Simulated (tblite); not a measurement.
**CH5B2Cl (SMILES BB(C)Cl): IPEA1-xTB**

What is the vertical ionisation energy of CH5B2Cl at IPEA1-xTB? 

Program for the calculation: tblite 0.8.0.

19 further runs of the same task are left out: 19 set aside as unsound or not needed.

**1. The structure to begin with**

CH5B2Cl: 9 atoms, total charge 0, spin state singlet. SMILES: `BB(C)Cl`. The shape is that of a GFN2-xTB optimisation.

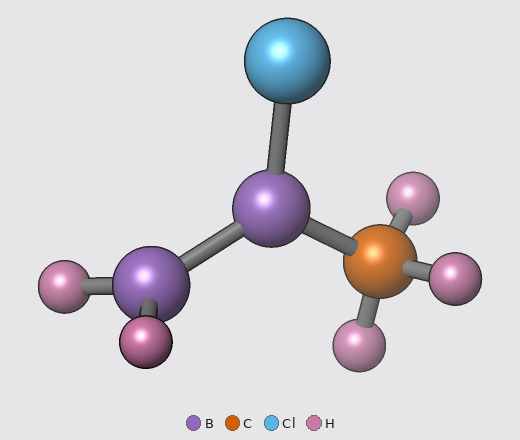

Viewed from a chosen angle; boron purple, carbon orange, chlorine blue, hydrogen pink.

**2. Energy and forces at IPEA1-xTB**

Contents of start.xyz:

```xyz
9

B     -0.414470     1.426500    -0.645330
B     -0.061040    -0.173530    -0.506260
C      0.317160    -0.891970     0.861440
Cl    -0.052540    -1.190260    -1.905230
H     -1.508060     1.838760    -0.566150
H      0.410900     2.237730    -0.826650
H     -0.159200    -1.865680     0.960490
H      1.391500    -1.077670     0.884320
H      0.075750    -0.303880     1.743360
```

Contents of run.py:

```python
# IPEA1-xTB energy and gradient
import json
import numpy as np
from tblite.interface import Calculator
from tblite.interface import symbols_to_numbers

symbols = list(map(str, np.loadtxt("start.xyz", skiprows=2, usecols=0, dtype=str, ndmin=1)))
numbers = np.array(symbols_to_numbers(symbols))
positions = np.loadtxt("start.xyz", skiprows=2, usecols=(1, 2, 3), ndmin=2) / 0.5291772

tb = Calculator("IPEA1-xTB", numbers, positions, charge=0, uhf=0)
tb.set("accuracy", 0.1)
tb.add("spin-polarization", 1.0)
res = tb.singlepoint()

print(f"Total energy: {res.get('energy'):.8f} Eh")
eps = np.atleast_2d(res.get("orbital-energies")) * 27.211386
occ = np.atleast_2d(res.get("orbital-occupations"))
filled = occ.sum(axis=0) if eps.shape[0] == 1 else occ[0]
homo = np.nonzero(filled > 0.5)[0].max()
print("  MO   occupation   energy/eV")
for i in range(max(0, homo - 4), min(eps.shape[1], homo + 5)):
    print(f"{i + 1:4d} {filled[i]:10.4f} {eps[0, i]:12.4f}")
mu = res.get("dipole") * 2.541746
print(f"dipole: {np.linalg.norm(mu):.4f} D, components " + " ".join(f"{c:.4f}" for c in mu))
q = res.get("charges")
g = res.get("gradient")
print("atom     charge      dE/dx        dE/dy        dE/dz   (Eh/bohr)")
for i, s in enumerate(symbols):
    print(f"{s:<2}{i + 1:<3} {q[i]:9.4f} {g[i, 0]:12.7f} {g[i, 1]:12.7f} {g[i, 2]:12.7f}")
print(f"gradient norm {np.linalg.norm(g):.6f} Eh/bohr")
out = {k: np.asarray(res.get(k)).tolist() for k in ("energy", "gradient", "charges", "dipole", "orbital-energies", "orbital-occupations")}
out.update(symbols=symbols, positions=(positions * 0.529177210903).tolist())
json.dump(out, open("results.json", "w"))
```

Run with:

```console
python run.py
```

The program printed:

```text
------------------------------------------------------------
  cycle        total energy    energy error   density error
------------------------------------------------------------
      1     -12.71769770040  -1.2897699E+01   3.6574107E-01
      2     -12.76300156330  -4.5303863E-02   2.1621726E-01
      3     -12.74087666560   2.2124898E-02   9.0201757E-02
      4     -12.77440391685  -3.3527251E-02   5.2374557E-03
      5     -12.77453185745  -1.2794061E-04   1.5403723E-03
      6     -12.77453799029  -6.1328329E-06   7.5793468E-04
      7     -12.77453883528  -8.4499546E-07   2.3171317E-04
      8     -12.77453890553  -7.0244806E-08   2.1369464E-05
      9     -12.77453890709  -1.5673454E-09   6.9745031E-06
     10     -12.77453890736  -2.6824054E-10   2.1695802E-07
------------------------------------------------------------

 total:                                   0.009 sec
Total energy: -12.77453891 Eh
  MO   occupation   energy/eV
   7     1.0000     -14.8271
   8     1.0000     -14.8046
   9     1.0000     -14.1054
  10     1.0000     -14.0240
  11     1.0000     -12.6928
  12     0.0000      -8.4711
  13     0.0000      -7.3650
  14     0.0000      -6.1841
  15     0.0000      -5.4288
dipole: 2.0431 D, components 0.4094 0.1534 1.9958
atom     charge      dE/dx        dE/dy        dE/dz   (Eh/bohr)
B 1     -0.0501    0.0005284   -0.0008350    0.0020158
B 2      0.0078   -0.0028866    0.0212734    0.0140997
C 3     -0.0899    0.0028412   -0.0016376   -0.0003901
Cl4     -0.0562   -0.0004108   -0.0040006   -0.0081202
H 5      0.0093    0.0135156   -0.0079784   -0.0012355
H 6      0.0092   -0.0091463   -0.0128209    0.0018044
H 7      0.0582    0.0030041    0.0060320   -0.0006820
H 8      0.0679   -0.0074543    0.0011255   -0.0001402
H 9      0.0437    0.0000086   -0.0011584   -0.0073519
gradient norm 0.037617 Eh/bohr
```

Run time: 0.23 s. Hardware: 1 thread of Intel Xeon at 2.70GHz, shared host.

**3. The doublet cation, same level**

start.xyz is that of step 2.

Contents of script.py:

```python
"""IPEA1-xTB energy and gradient with ASE"""
import json
import numpy as np
from ase.io import read
from tblite.ase import TBLite
from ase.units import kcal, mol as mol_
from ase.units import Debye

molecule = read("start.xyz")
start = molecule.get_positions()

molecule.calc = TBLite(
    method="IPEA1-xTB",
    charge=1,
    multiplicity=2,
    accuracy=0.1,
    spin_polarization=1.0,
    verbosity=0,
)
print(f"Energy: {molecule.get_potential_energy() / (kcal / mol_):.6f} kcal/mol")
print(f"Dipole: {np.linalg.norm(molecule.get_dipole_moment()) / Debye:.4f} D")
print("Charges:", np.round(molecule.get_charges(), 4))
print("Forces (eV/angstrom):")
for a, F in zip(molecule, molecule.get_forces()):
    print(f"{a.symbol:<2} {F[0]:11.6f} {F[1]:11.6f} {F[2]:11.6f}")
json.dump(dict(energy=molecule.get_potential_energy(), forces=molecule.get_forces().tolist(), dipole=molecule.get_dipole_moment().tolist(), charges=molecule.get_charges().tolist(),
               symbols=molecule.get_chemical_symbols(), start=start.tolist(), final=molecule.positions.tolist()), open("results.json", "w"))
```

Run with:

```console
python script.py
```

The program printed:

```text
Energy: -7665.825219 kcal/mol
Dipole: 1.2094 D
Charges: [ 0.0744  0.1157 -0.0331  0.2429  0.0998  0.1     0.1418  0.1458  0.1126]
Forces (eV/angstrom):
B    -0.150986    0.664792    0.090563
B     0.359028   -2.610288   -1.667907
C    -0.023669    0.416303    1.019131
Cl   -0.084281    1.152526    1.023228
H    -0.879403   -0.059878    0.080430
H     0.825941    0.292130   -0.148825
H    -0.443375   -0.160597   -0.374623
H     0.414547    0.187377   -0.325745
H    -0.017802    0.117636    0.303747
```

Wall time 1.6 s (1 thread of Intel Xeon at 2.70GHz, shared host).

**4. Outcome**

At IPEA1-xTB:

| quantity | value |
| --- | --- |
| singlet CH5B2Cl: total energy | -12.77454 Eh |
| singlet CH5B2Cl: dipole moment | 2.04 D |
| singlet CH5B2Cl: HOMO energy | -12.69 eV |
| singlet CH5B2Cl: LUMO energy | -8.47 eV |
| singlet CH5B2Cl: HOMO–LUMO gap | 4.22 eV |
| singlet CH5B2Cl: largest force on an atom | 1.321 eV/Å |
| doublet cation: total energy | -12.21627 Eh |
| doublet cation: largest force on an atom | 3.118 eV/Å |
| vertical ionisation energy (to the doublet cation) | 15.191 eV |

In words: The vertical ionisation energy comes to 15.19 eV (1466 kJ/mol). The largest force (singlet CH5B2Cl) is 1.32 eV/Å: the shape isn't a stationary point for this species at this level. No empirical shift is applied, and without it xTB methods put this difference several eV too high. Mulliken charges (singlet CH5B2Cl) run from -0.09 on C3 to +0.07 on H8. Mulliken charges (doublet cation) run from -0.03 on C3 to +0.24 on Cl4.
